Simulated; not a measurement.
C$_{3}$H$_{8}$OSi: molecular dynamics (part 1 of 2)

C$_{3}$H$_{8}$OSi, computed with RKS PBE/STO-3G.

One setting was made poor on purpose. It belongs to a series of runs on one base structure; here: dynamics from the start. Figures and captions count atoms from 1; the log counts them from 0 in places.

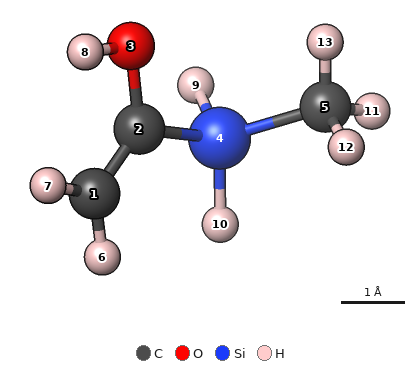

*The structure as given in the input (ball-and-stick view, seen at a tilt; atoms are numbered from 1 in the order of the input).*

## Key numbers

| quantity | value |
| --- | --- |
| outcome | finished |
| mean temperature over the second half | 358 K |
| trajectory | 40 steps, 80 fs |
| ensemble | nvt_nose_hoover |
| temperature in the input | 500.0 K |
| time step | 2.0 fs |
| potential energy (last step) | −12995.6903 eV |
| mean-field energy (last step) | −12995.6903 eV |
| largest force (length of the vector) (last step) | 3.641 eV/Å |
| hardware | 1 thread of Arm Neoverse V1, 24 GiB of memory available, shared host |
| wall time | 74 s |
| peak memory | 0.08 GiB |

## Remarks

A deliberately poor setting: time step. So short a trajectory is not equilibrated.

## The input
```yaml
crystal:
  periodic: [false, false, false]
  atoms:
    - { symbol: C, position_ang: [-2.072812, 0.324198, 0.443624] }
    - { symbol: C, position_ang: [-0.733441, 0.31804, 0.675345] }
    - { symbol: O, position_ang: [-0.166948, 0.098474, 1.96217] }
    - { symbol: Si, position_ang: [0.573875, 0.593231, -0.657095] }
    - { symbol: C, position_ang: [1.686028, -0.914971, -0.834082] }
    - { symbol: H, position_ang: [-2.483264, 0.495407, -0.560228] }
    - { symbol: H, position_ang: [-2.804703, 0.160642, 1.251809] }
    - { symbol: H, position_ang: [-1.005782, -0.033312, 2.560931] }
    - { symbol: H, position_ang: [1.381728, 1.75464, -0.304989] }
    - { symbol: H, position_ang: [-0.120236, 0.862906, -1.90807] }
    - { symbol: H, position_ang: [2.461604, -0.742968, -1.599228] }
    - { symbol: H, position_ang: [1.109531, -1.806171, -1.13216] }
    - { symbol: H, position_ang: [2.19492, -1.144714, 0.116673] }
basis:
  gaussian: { orbitals: STO-3G }
hamiltonian:
  xc: pbe
md:
  timestep: 2.0
  n_steps: 40
  ensemble: nvt_nose_hoover
  temperature: 500.0
  initial_velocities: maxwell_boltzmann
  seed: 685934
  nose_hoover: { tau: 50.0, chain_length: 1 }
scf:
  lower_state_search: "off"
```

Run as:
```bash
dft run input.yaml --threads 1 --pin off --max-ram 2048MiB --backend cpu --events-out ev --progress --plain --runs-dir out
```

## Output
```
Engine: dft, aarch64-unknown-linux-gnu
Functional definition: PBE
  parameter kappa = 0.804
  parameter beta = 0.06672455060314922
  exchange = pbe_x(kappa = kappa, mu = beta*pi^2/3)
  correlation = pbe_c(beta = beta)
these checks for a lower state are left out or cut short: stability, starts, cluster_reference, orbital_swaps, neighbouring_geometries, increment
530 factors; integrals over basis functions are off by at most 1.5e-5 eV
mean field evaluation 1: about -12995.1301 eV, gradient 2.1e1 eV
mean field evaluation 2: about -12993.1412 eV, gradient 3.3e1 eV
mean field evaluation 4: about -12996.4925 eV, gradient 2.6e0 eV
mean field evaluation 8: about -12996.3687 eV, gradient 3.6e-2 eV
mean field evaluation 16: about -12996.3687 eV, gradient 5.2e-6 eV
mean field -12996.36865711 eV, -477.6077388938 hartree, gradient 5.2e-6 eV, S^2 0.000000; 0 other end points of the search recorded, 0 dependent functions left out
the calculation of the forces begins
reference -12996.36868354 eV, -477.6077398650 hartree; 24, 24 occupied and 13, 13 virtual orbitals, 530 factors
md step     0: t =     0.00 fs  T =   500.0 K  F+E_penalty+E_count = -12996.36865711 eV  E_kin = 0.710930 eV  conserved = -12995.65772712 eV  (14 SCF iters)
these checks for a lower state are left out or cut short: stability, starts, cluster_reference, orbital_swaps, neighbouring_geometries, increment
530 factors; integrals over basis functions are off by at most 1.7e-5 eV
mean field -12995.96556803 eV, -477.5929256433 hartree, gradient 1.9e-6 eV, S^2 0.000000; 0 other end points of the search recorded, 0 dependent functions left out
[... from here on the field's lines of each further geometry are left out, up to the last ...]
md step     1: t =     2.00 fs  T =   303.7 K  F+E_penalty+E_count = -12995.96556803 eV  E_kin = 0.431836 eV  conserved = -12995.53379953 eV  (19 SCF iters)
md step     2: t =     4.00 fs  T =   258.3 K  F+E_penalty+E_count = -12995.94752552 eV  E_kin = 0.367197 eV  conserved = -12995.58090177 eV  (21 SCF iters)
md step     3: t =     6.00 fs  T =   186.3 K  F+E_penalty+E_count = -12995.84975945 eV  E_kin = 0.264947 eV  conserved = -12995.58626689 eV  (21 SCF iters)
md step     4: t =     8.00 fs  T =   171.4 K  F+E_penalty+E_count = -12995.79951927 eV  E_kin = 0.243738 eV  conserved = -12995.55845687 eV  (20 SCF iters)
md step     5: t =    10.00 fs  T =   274.0 K  F+E_penalty+E_count = -12995.97583675 eV  E_kin = 0.389556 eV  conserved = -12995.59115038 eV  (20 SCF iters)
md step     6: t =    12.00 fs  T =   206.4 K  F+E_penalty+E_count = -12995.83723310 eV  E_kin = 0.293441 eV  conserved = -12995.55151582 eV  (19 SCF iters)
md step     7: t =    14.00 fs  T =   244.3 K  F+E_penalty+E_count = -12995.93148555 eV  E_kin = 0.347332 eV  conserved = -12995.59515918 eV  (19 SCF iters)
md step     8: t =    16.00 fs  T =   186.1 K  F+E_penalty+E_count = -12995.78381222 eV  E_kin = 0.264568 eV  conserved = -12995.53387958 eV  (20 SCF iters)
md step     9: t =    18.00 fs  T =   290.8 K  F+E_penalty+E_count = -12995.99392255 eV  E_kin = 0.413435 eV  conserved = -12995.59982875 eV  (19 SCF iters)
md step    10: t =    20.00 fs  T =   310.4 K  F+E_penalty+E_count = -12995.98469358 eV  E_kin = 0.441402 eV  conserved = -12995.56913643 eV  (20 SCF iters)
md step    11: t =    22.00 fs  T =   295.4 K  F+E_penalty+E_count = -12995.94524318 eV  E_kin = 0.420074 eV  conserved = -12995.55809632 eV  (20 SCF iters)
md step    12: t =    24.00 fs  T =   338.3 K  F+E_penalty+E_count = -12996.02453027 eV  E_kin = 0.481077 eV  conserved = -12995.58436760 eV  (20 SCF iters)
md step    13: t =    26.00 fs  T =   262.8 K  F+E_penalty+E_count = -12995.89084969 eV  E_kin = 0.373705 eV  conserved = -12995.56609813 eV  (20 SCF iters)
md step    14: t =    28.00 fs  T =   249.7 K  F+E_penalty+E_count = -12995.86711979 eV  E_kin = 0.355060 eV  conserved = -12995.56841050 eV  (20 SCF iters)
md step    15: t =    30.00 fs  T =   284.9 K  F+E_penalty+E_count = -12995.92492947 eV  E_kin = 0.405046 eV  conserved = -12995.58455234 eV  (21 SCF iters)
md step    16: t =    32.00 fs  T =   228.7 K  F+E_penalty+E_count = -12995.80829926 eV  E_kin = 0.325210 eV  conserved = -12995.55626287 eV  (20 SCF iters)
md step    17: t =    34.00 fs  T =   256.0 K  F+E_penalty+E_count = -12995.87064866 eV  E_kin = 0.364012 eV  conserved = -12995.58842735 eV  (20 SCF iters)
md step    18: t =    36.00 fs  T =   204.7 K  F+E_penalty+E_count = -12995.72814310 eV  E_kin = 0.291077 eV  conserved = -12995.52756463 eV  (21 SCF iters)
md step    19: t =    38.00 fs  T =   262.3 K  F+E_penalty+E_count = -12995.85795638 eV  E_kin = 0.372980 eV  conserved = -12995.58491822 eV  (20 SCF iters)
md step    20: t =    40.00 fs  T =   264.3 K  F+E_penalty+E_count = -12995.81572212 eV  E_kin = 0.375859 eV  conserved = -12995.55103137 eV  (21 SCF iters)
md step    21: t =    42.00 fs  T =   309.1 K  F+E_penalty+E_count = -12995.85545351 eV  E_kin = 0.439460 eV  conserved = -12995.53998847 eV  (20 SCF iters)
md step    22: t =    44.00 fs  T =   399.9 K  F+E_penalty+E_count = -12996.04637270 eV  E_kin = 0.568593 eV  conserved = -12995.61822689 eV  (20 SCF iters)
md step    23: t =    46.00 fs  T =   268.7 K  F+E_penalty+E_count = -12995.73142079 eV  E_kin = 0.382115 eV  conserved = -12995.50566119 eV  (20 SCF iters)
md step    24: t =    48.00 fs  T =   359.5 K  F+E_penalty+E_count = -12995.93875535 eV  E_kin = 0.511208 eV  conserved = -12995.59943000 eV  (20 SCF iters)
md step    25: t =    50.00 fs  T =   279.9 K  F+E_penalty+E_count = -12995.74986516 eV  E_kin = 0.398009 eV  conserved = -12995.54001541 eV  (20 SCF iters)
md step    26: t =    52.00 fs  T =   324.4 K  F+E_penalty+E_count = -12995.80781602 eV  E_kin = 0.461261 eV  conserved = -12995.55065664 eV  (20 SCF iters)
md step    27: t =    54.00 fs  T =   383.8 K  F+E_penalty+E_count = -12995.90951636 eV  E_kin = 0.545677 eV  conserved = -12995.58717887 eV  (19 SCF iters)
md step    28: t =    56.00 fs  T =   294.0 K  F+E_penalty+E_count = -12995.68033662 eV  E_kin = 0.418015 eV  conserved = -12995.50450164 eV  (21 SCF iters)
md step    29: t =    58.00 fs  T =   314.8 K  F+E_penalty+E_count = -12995.76280697 eV  E_kin = 0.447646 eV  conserved = -12995.57478892 eV  (21 SCF iters)
md step    30: t =    60.00 fs  T =   186.1 K  F+E_penalty+E_count = -12995.46115542 eV  E_kin = 0.264614 eV  conserved = -12995.47099317 eV  (21 SCF iters)
md step    31: t =    62.00 fs  T =   412.1 K  F+E_penalty+E_count = -12995.86875380 eV  E_kin = 0.585986 eV  conserved = -12995.57562906 eV  (20 SCF iters)
md step    32: t =    64.00 fs  T =   388.6 K  F+E_penalty+E_count = -12995.74730430 eV  E_kin = 0.552509 eV  conserved = -12995.51277213 eV  (20 SCF iters)
md step    33: t =    66.00 fs  T =   477.9 K  F+E_penalty+E_count = -12995.89876148 eV  E_kin = 0.679452 eV  conserved = -12995.56481775 eV  (19 SCF iters)
md step    34: t =    68.00 fs  T =   471.7 K  F+E_penalty+E_count = -12995.84338798 eV  E_kin = 0.670700 eV  conserved = -12995.54854707 eV  (20 SCF iters)
md step    35: t =    70.00 fs  T =   274.9 K  F+E_penalty+E_count = -12995.46867030 eV  E_kin = 0.390896 eV  conserved = -12995.47771347 eV  (20 SCF iters)
md step    36: t =    72.00 fs  T =   404.1 K  F+E_penalty+E_count = -12995.73371943 eV  E_kin = 0.574518 eV  conserved = -12995.58154154 eV  (20 SCF iters)
md step    37: t =    74.00 fs  T =   319.9 K  F+E_penalty+E_count = -12995.46078393 eV  E_kin = 0.454890 eV  conserved = -12995.45257251 eV  (21 SCF iters)
md step    38: t =    76.00 fs  T =   489.2 K  F+E_penalty+E_count = -12995.83471737 eV  E_kin = 0.695570 eV  conserved = -12995.61350031 eV  (20 SCF iters)
the calculation of the forces begins
reference -12995.56264048 eV, -477.5781183289 hartree; 24, 24 occupied and 13, 13 virtual orbitals, 530 factors
md step    39: t =    78.00 fs  T =   413.7 K  F+E_penalty+E_count = -12995.56261381 eV  E_kin = 0.588188 eV  conserved = -12995.47991699 eV  (21 SCF iters)
these checks for a lower state are left out or cut short: stability, starts, cluster_reference, orbital_swaps, neighbouring_geometries, increment
530 factors; integrals over basis functions are off by at most 2.2e-5 eV
mean field -12995.69023556 eV, -477.5828073616 hartree, gradient 2.5e-6 eV, S^2 0.000000; 0 other end points of the search recorded, 0 dependent functions left out
the calculation of the forces begins
reference -12995.69026244 eV, -477.5828083495 hartree; 24, 24 occupied and 13, 13 virtual orbitals, 530 factors
md step    40: t =    80.00 fs  T =   491.2 K  F+E_penalty+E_count = -12995.69023556 eV  E_kin = 0.698408 eV  conserved = -12995.52874555 eV  (20 SCF iters)
```

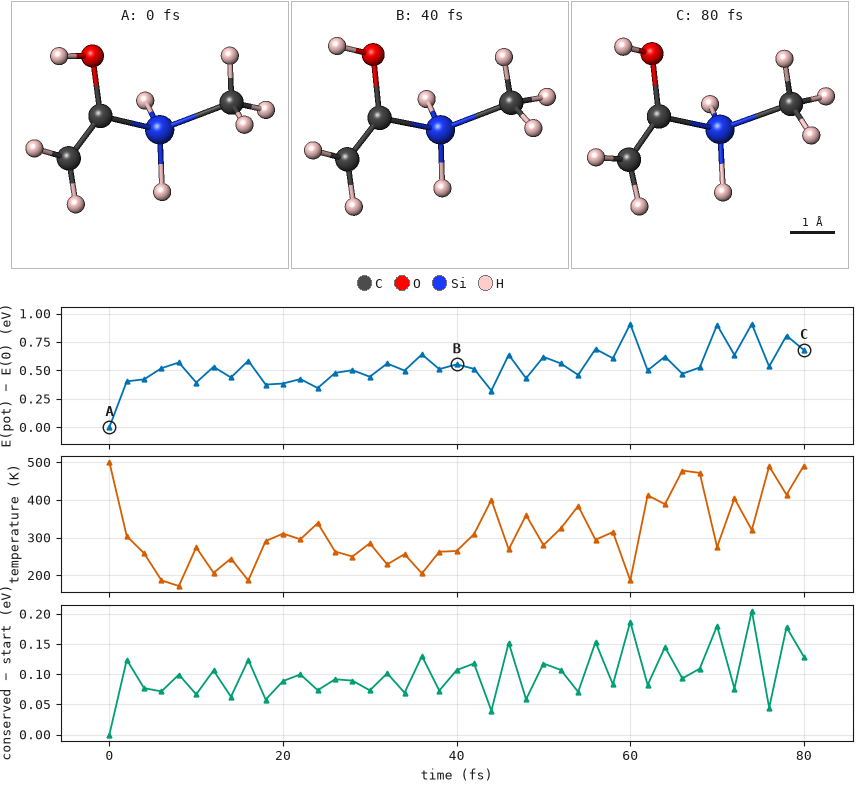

*Frames of the molecular dynamics (ball-and-stick, seen at a tilt) above the curves, on which the letters mark them.*

The trajectory kept here has 41 frames over 80 fs. The temperature starts at 500 K, ranges from 171 to 500 K and averages 358 K over the second half. The potential energy ends 0.678 eV above its first value. The conserved quantity stays within 0.21 eV. After an unweighted best fit of the last frame on the first, the root-mean-square displacement is 0.20 Å, and H13 has moved furthest (0.39 Å).

```
Total energy: -12995.69026244 eV, -477.5828083495 hartree
Atom 0 at    -2.102156     0.294661     0.425269 Å, force    -1.362540    -0.496537    -0.480072 eV/Å
Atom 1 at    -0.765001     0.331525     0.684622 Å, force     0.993241    -0.177749     1.799227 eV/Å
Atom 2 at    -0.135462     0.109199     2.007058 Å, force     1.626713     0.897021    -3.131215 eV/Å
Atom 3 at     0.604462     0.626274    -0.669045 Å, force    -1.268747    -0.744834     0.144350 eV/Å
Atom 4 at     1.641225    -0.937240    -0.843059 Å, force     1.343835    -2.355768     1.180986 eV/Å
Atom 5 at    -2.494906     0.388333    -0.620479 Å, force     0.634103     0.179596     0.528354 eV/Å
Atom 6 at    -2.969265     0.034769     1.110583 Å, force     1.379179     0.307128    -0.080805 eV/Å
Atom 7 at    -0.822039    -0.120973     2.693007 Å, force    -2.214452    -0.375162     0.747392 eV/Å
Atom 8 at     1.453790     1.795321    -0.468268 Å, force    -0.131150     0.000460     0.180614 eV/Å
Atom 9 at    -0.176496     0.749485    -1.896180 Å, force     0.157739     0.306594     0.003713 eV/Å
Atom 10 at     2.654443    -0.749656    -1.356209 Å, force    -1.383521    -0.176332     0.759723 eV/Å
Atom 11 at     1.123308    -1.785161    -1.443079 Å, force     0.655843     1.520122     0.974007 eV/Å
Atom 12 at     1.872560    -1.399941     0.240991 Å, force    -0.430242     1.115461    -2.626274 eV/Å
Dipole moment:    -0.031015    -0.044132     0.084691 e Å
Checks for a lower state left out: stability, starts, cluster_reference, orbital_swaps, neighbouring_geometries, increment
```

## Trajectory as extended XYZ (Å, eV, eV/Å), 16 of the 41 frames kept, from step=0 to step=40
```
13
Properties=species:S:1:pos:R:3:forces:R:3 step=0 time_fs=0.0 energy=-12996.36866 temperature=500.0
C    -2.0728    0.3242    0.4436    0.0163  -0.0005   0.0058
C    -0.7334    0.3180    0.6753   -0.0099   0.0002   0.0003
O    -0.1669    0.0985    1.9622   -0.0044   0.0018  -0.0094
Si    0.5739    0.5932   -0.6571    0.0007  -0.0003  -0.0013
C     1.6860   -0.9150   -0.8341   -0.0011   0.0027  -0.0002
H    -2.4833    0.4954   -0.5602    0.0042  -0.0010   0.0041
H    -2.8047    0.1606    1.2518   -0.0012   0.0002  -0.0004
H    -1.0058   -0.0333    2.5609   -0.0032   0.0000  -0.0007
H     1.3817    1.7546   -0.3050   -0.0024  -0.0033  -0.0013
H    -0.1202    0.8629   -1.9081    0.0019  -0.0006   0.0032
H     2.4616   -0.7430   -1.5992   -0.0001   0.0001  -0.0002
H     1.1095   -1.8062   -1.1322    0.0004   0.0012   0.0006
H     2.1949   -1.1447    0.1167   -0.0011  -0.0004  -0.0004
13
Properties=species:S:1:pos:R:3:forces:R:3 step=3 time_fs=6.0 energy=-12995.84976 temperature=186.3
C    -2.0620    0.3098    0.4337    0.3253  -0.2846   3.3253
C    -0.7226    0.3507    0.6460    0.3466  -0.4574   0.1926
O    -0.1491    0.1038    1.9503   -3.1064  -0.1748  -0.3369
Si    0.5611    0.5856   -0.6298    0.9683   0.5957  -1.4500
C     1.6885   -0.9376   -0.8388   -0.6745   2.0101   1.1264
H    -2.5314    0.5193   -0.4827   -0.9079   0.3184  -1.9027
H    -2.7209    0.1748    1.3529    0.3561   0.0617  -1.1352
H    -1.1375   -0.0681    2.3455    1.9451   0.0275   0.9650
H     1.2290    1.8459   -0.2909    0.3366  -0.3781   0.0177
H    -0.0599    0.8493   -1.9226   -0.1487  -0.1191   0.0812
H     2.4606   -0.6998   -1.5367    0.8818   0.1314  -1.2552
H     1.0791   -1.7486   -1.1862   -0.3362  -1.1442  -0.2516
H     2.1990   -1.1457    0.0962    0.0138  -0.5865   0.6233
```
